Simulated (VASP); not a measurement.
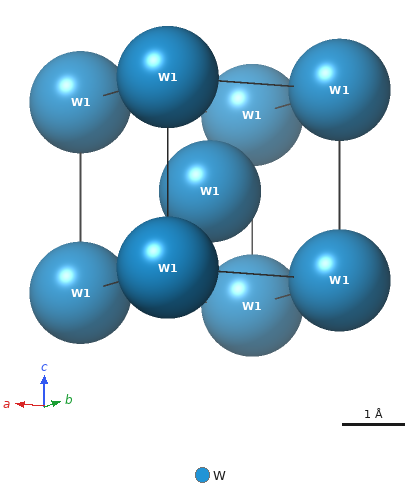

*The input geometry (spheres-only view of the cell 2 times as large as that of the calculation, set on its symmetry axes, seen at an oblique angle; atoms are numbered from 1 in the order of the input).*

## Run report: W, geometry relaxation (part 1 of 2)

System: W (Im-3m, 1 atom in the cell).
Method: Kohn-Sham DFT of a periodic cell, revPBE with D3(BJ), VASP PAW PBE potentials, recommended, no spin polarisation (VASP 6.6.1).

The structure was built on a prototype by a generator; it need not be a known phase. It belongs to a series of runs on one base structure; here: ladder = revpbe-d3bj.

**OSZICAR**
```
N       E                     dE             d eps       ncg     rms          rms(c)
DAV:   1     0.840809584887E+02    0.84081E+02   -0.85358E+03  4298   0.159E+03
DAV:   2    -0.113118448829E+02   -0.95393E+02   -0.92206E+02  4631   0.359E+02
DAV:   3    -0.130495298901E+02   -0.17377E+01   -0.17167E+01  4876   0.464E+01
DAV:   4    -0.130587092988E+02   -0.91794E-02   -0.91783E-02  4667   0.373E+00
DAV:   5    -0.130587842599E+02   -0.74961E-04   -0.74961E-04  4844   0.341E-01    0.212E+01
DAV:   6    -0.126038700566E+02    0.45491E+00   -0.53005E-01  4572   0.992E+00    0.869E+00
DAV:   7    -0.124840729001E+02    0.11980E+00   -0.29374E-01  4734   0.694E+00    0.596E-01
DAV:   8    -0.124804886943E+02    0.35842E-02   -0.38482E-03  4434   0.941E-01    0.639E-02
DAV:   9    -0.124805127879E+02   -0.24094E-04   -0.76033E-05  4932   0.124E-01    0.534E-02
DAV:  10    -0.124805048690E+02    0.79189E-05   -0.20433E-05  4575   0.673E-02    0.601E-03
DAV:  11    -0.124805054728E+02   -0.60384E-06   -0.20799E-07  2741   0.687E-03
   1 F= -.13749016E+02 E0= -.13748886E+02  d E =-.137490E+02
       N       E                     dE             d eps       ncg     rms          rms(c)
DAV:   1    -0.124931387923E+02   -0.12634E-01   -0.11796E-01  4446   0.549E+00    0.928E-01
DAV:   2    -0.124889177332E+02    0.42211E-02   -0.62128E-03  4398   0.108E+00    0.219E-01
DAV:   3    -0.124881626298E+02    0.75510E-03   -0.20989E-03  4523   0.608E-01    0.163E-01
DAV:   4    -0.124881648924E+02   -0.22626E-05   -0.50760E-05  4465   0.965E-02    0.247E-02
DAV:   5    -0.124881643178E+02    0.57457E-06   -0.42456E-06  4575   0.273E-02
   2 F= -.13748664E+02 E0= -.13748521E+02  d E =0.351496E-03
       N       E                     dE             d eps       ncg     rms          rms(c)
DAV:   1    -0.124853096875E+02    0.28552E-02   -0.73878E-02  4440   0.433E+00    0.745E-01
DAV:   2    -0.124826514541E+02    0.26582E-02   -0.38644E-03  4398   0.857E-01    0.173E-01
DAV:   3    -0.124821804439E+02    0.47101E-03   -0.13084E-03  4511   0.482E-01    0.132E-01
DAV:   4    -0.124821931649E+02   -0.12721E-04   -0.32335E-05  4453   0.769E-02    0.161E-02
DAV:   5    -0.124821922641E+02    0.90080E-06   -0.24631E-06  4482   0.208E-02
   3 F= -.13749044E+02 E0= -.13748911E+02  d E =-.279340E-04
```

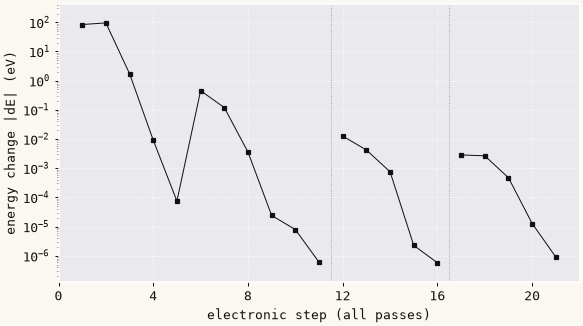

*Convergence of the self-consistent field: energy change |dE| against the electronic step. Each stretch between dotted lines is the SCF of one geometry step of a relaxation.*

The 3 ionic steps take 5 to 11 electronic steps each. The density is held fixed in the first few steps, and dE rises again when its update begins.

**Parts of OUTCAR**
```
SYSTEM = W
   PREC = Accurate
   ENCUT = 600
   EDIFF = 1E-6
   ISMEAR = 1
   LREAL = .FALSE.
   LASPH = .TRUE.
   NELM = 120
   ISIF = 3
   GGA = RE
   IVDW = 12
   IBRION = 2
   NSW = 60
   EDIFFG = -0.005
 IVDW          = 12
 VDW_S6        =  1.00000000  s6, scaling of the dipole-dipole dispersion
 VDW_S8        =  2.35500002  s8, scaling of the dipole-quadrupole dispersion
 VDW_A1        =  0.52380002  a1, scaling of the critical radii
 VDW_A2        =  3.50160003  a2, offset of the critical radii
 VDW_RADIUS    = 50.20216178  two-body interaction cutoff (in Angstroms)
 VDW_CNRADIUS  = 21.16708996  CN, coordination number cutoff (in Angstroms)

 ion  position               nearest neighbor table
   1  0.000  0.000  0.000-

  LATTYP: Found a body centered cubic cell.
 ALAT       =     3.1500000000

  Lattice vectors:

 A1 = (  -1.5750000000,   1.5750000000,   1.5750000000)
 A2 = (   1.5750000000,  -1.5750000000,   1.5750000000)
 A3 = (   1.5750000000,   1.5750000000,  -1.5750000000)

Analysis of symmetry for initial positions (statically):
=====================================================================
 Subroutine PRICEL returns:
 Original cell was already a primitive cell.

 Routine SETGRP: Setting up the symmetry group for a
 body centered cubic supercell.

 Subroutine GETGRP returns: Found 48 space group operations
 (whereof 48 operations were pure point group operations)
 out of a pool of 48 trial point group operations.

The static configuration has the point symmetry O_h .

Analysis of symmetry for dynamics (positions and initial velocities):
=====================================================================
 Subroutine PRICEL returns:
 Original cell was already a primitive cell.

 Routine SETGRP: Setting up the symmetry group for a
 body centered cubic supercell.

 Subroutine GETGRP returns: Found 48 space group operations
 (whereof 48 operations were pure point group operations)
 out of a pool of 48 trial point group operations.

The dynamic configuration has the point symmetry O_h .

 Subroutine INISYM returns: Found 48 space group operations
 (whereof 48 operations are pure point group operations),
 and found     1 'primitive' translations

----------------------------------------------------------------------------------------

                                     Primitive cell

  volume of cell :      15.6279

  direct lattice vectors                    reciprocal lattice vectors
    -1.575000000  1.575000000  1.575000000     0.000000000  0.317460317  0.317460317
     1.575000000 -1.575000000  1.575000000     0.317460317  0.000000000  0.317460317
     1.575000000  1.575000000 -1.575000000     0.317460317  0.317460317  0.000000000

  length of vectors
     2.727980022  2.727980022  2.727980022     0.448956686  0.448956686  0.448956686

  position of ions in fractional coordinates (direct lattice)
     0.000000000  0.000000000  0.000000000

  ion indices of the primitive-cell ions
   primitive index   ion index
                 1           1

----------------------------------------------------------------------------------------

 KPOINTS: Automatic mesh

Automatic generation of k-mesh.
 Grid dimensions read from file:
 generate k-points for:   18   18   18

 Generating k-lattice:

  Cartesian coordinates                     Fractional coordinates (reciprocal lattice)
     0.000000000  0.017636684  0.017636684     0.055555556  0.000000000  0.000000000
     0.017636684  0.000000000  0.017636684     0.000000000  0.055555556  0.000000000
     0.017636684  0.017636684  0.000000000     0.000000000  0.000000000  0.055555556

  Length of vectors
     0.024942038  0.024942038  0.024942038

  Shift w.r.t. Gamma in fractional coordinates (k-lattice)
     0.000000000  0.000000000  0.000000000

 Subroutine IBZKPT returns following result:
 ===========================================

 Found    195 irreducible k-points:

 Following reciprocal coordinates:
            Coordinates               Weight
  0.000000  0.000000  0.000000      1.000000
  0.055556  0.000000  0.000000     12.000000
  0.111111  0.000000  0.000000     12.000000
  0.166667  0.000000  0.000000     12.000000
  0.222222  0.000000  0.000000     12.000000
  0.277778  0.000000  0.000000     12.000000
  0.333333  0.000000  0.000000     12.000000
  0.388889  0.000000  0.000000     12.000000
  0.444444  0.000000  0.000000     12.000000
  0.500000  0.000000  0.000000      6.000000
  0.055556  0.055556  0.000000     24.000000
  0.111111  0.055556  0.000000     48.000000
  0.166667  0.055556  0.000000     48.000000
  0.222222  0.055556 -0.000000     48.000000
  0.277778  0.055556  0.000000     48.000000
  0.333333  0.055556  0.000000     48.000000
  0.388889  0.055556  0.000000     48.000000
  0.444444  0.055556 -0.000000     48.000000
  0.111111  0.111111  0.000000     24.000000
  0.166667  0.111111 -0.000000     48.000000
  0.222222  0.111111 -0.000000     48.000000
  0.277778  0.111111  0.000000     48.000000
  0.333333  0.111111  0.000000     48.000000
  0.388889  0.111111 -0.000000     48.000000
 [... further k-points ...]
   k-points           NKPTS =    195   k-points in BZ     NKDIM =    195   number of bands    NBANDS=     11
   number of dos      NEDOS =    301   number of ions     NIONS =      1
   total plane-waves  NPLWV =  13824
   dimension x,y,z NGX =    24 NGY =   24 NGZ =   24
   dimension x,y,z NGXF=    48 NGYF=   48 NGZF=   48
   ions per type =               1
   NGX,Y,Z   is equivalent  to a cutoff of  14.63, 14.63, 14.63 a.u.
   NGXF,Y,Z  is equivalent  to a cutoff of  29.25, 29.25, 29.25 a.u.
 SYSTEM =  W
   PREC   = accura    normal or accurate (medium, high low for compatibility)
   ISTART =      0    job   : 0-new  1-cont  2-samecut
   ICHARG =      2    charge: 1-file 2-atom 10-const
   ISPIN  =      1    spin polarized calculation?
   LNONCOLLINEAR =      F non collinear calculations
   LSORBIT =      F    spin-orbit coupling
   LASPH  =      T    aspherical Exc in radial PAW
   ENCUT  =  600.0 eV  44.10 Ry    6.64 a.u.   5.45  5.45  5.45*2*pi/ulx,y,z
   NELM   =    120;   NELMIN=  2; NELMDL= -5     # of ELM steps
   EDIFF  = 0.1E-05   stopping-criterion for ELM
   LREAL  =      F    real-space projection
   EDIFFG = -.5E-02   stopping-criterion for IOM
   NSW    =     60    number of steps for IOM
   IBRION =      2    ionic relax: 0-MD 1-quasi-New 2-CG
   NFREE  =      1    steps in history (QN), initial steepest desc. (CG)
   ISIF   =      3    stress and relaxation
   ISYM   =      2    0-nonsym 1-usesym 2-fastsym
   POTIM  = 0.5000    time-step for ionic-motion
   TEBEG  =    0.0;   TEEND  =   0.0 temperature during run
   PSTRESS=    0.0 pullay stress
   NELECT =      14.0000    total number of electrons
   NUPDOWN=      -1.0000    fix difference up-down
   EMIN   =  10.00;   EMAX   =-10.00  energy-range for DOS
   EFERMI =   0.00;   METHOD = LEGACY
   ISMEAR =     1;   SIGMA  =   0.10  broadening in eV -4-tet -1-fermi 0-gaus
   EFERMI_NEDOS =   21; number of points for ismear=-14 and -15
   IALGO  =     38    algorithm
   IMIX   =      4    mixing-type and parameters
     AMIX     =   0.40;   BMIX     =  1.00
     AMIX_MAG =   1.60;   BMIX_MAG =  1.00
  volume/ion in A,a.u.               =      15.63       105.46
  Fermi-wavevector in a.u.,A,eV,Ry     =   1.578157  2.982285 33.886404  2.490580
  Thomas-Fermi vector in A             =   2.678731
   LORBIT       =      0    0 simple, 1 ext, 2 COOP (PROOUT), +10 PAW based schemes
   GGA     = RE    functional components
   LHFCALC =     F    Hartree Fock is set to
   AEXX    =    0.0000 exact exchange contribution
   IVDW    =    12    specifies the selected vdW correction
   LEPSILON=     F    determine dielectric tensor
   LRPA    =     F    only Hartree local field effects (RPA)
 conjugate gradient relaxation of ions
 non-spin polarized calculation
 Methfessel and Paxton  Order N= 1 SIGMA  =   0.10
  energy-cutoff  :      600.00
  volume of cell :       15.63
 maximum number of plane-waves:       539
 NGX is ok and might be reduce to    24
   NGX = 11   NGY = 11   NGZ = 11

--------------------------------------- Ionic step        1  -------------------------------------------

 number of electron      14.0000001 magnetization

 Free energy of the ion-electron system (eV)
  ---------------------------------------------------
  ext. energy  EPLUGINS =         0.00000000
  ---------------------------------------------------
  free energy    TOTEN  =       -12.48050547 eV

  energy without entropy =      -12.48011804  energy(sigma->0) =      -12.48037633

------------------------ aborting loop because EDIFF is reached ----------------------------------------

 Edisp (eV)   -1.26851

 E8    (eV) :    -0.9505
```

The revPBE+D3(BJ) cell relaxation behind this took 40 s of wall time on one MPI rank of AMD EPYC 9R14 (Zen 4). The command was `mpirun -np 1 vasp_std > vasp.out`. The host was shared, so the time is rough.
